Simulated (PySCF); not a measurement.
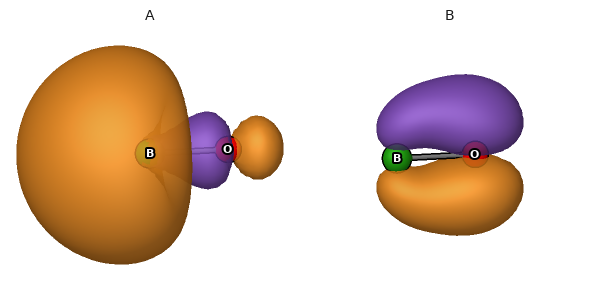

The picture shows: BO (charge −1). Two frontier orbitals, each drawn at the value that holds 80 % of its norm (orange and purple are the two phases), in no order; of a degenerate pair one member is drawn.

Computed with PBE0/def2-SVPD, non-relativistic Hamiltonian with scalar-relativistic core potentials where named, at a bond length of 1.237 Å in PySCF.

**Label each orbital by symmetry, say whether it is occupied, and order them by energy.**

Orbital B: π, occupied, −3.31 eV; mainly on O (80 %).
Orbital A: σ, occupied, −0.29 eV; mainly on B (100 %).
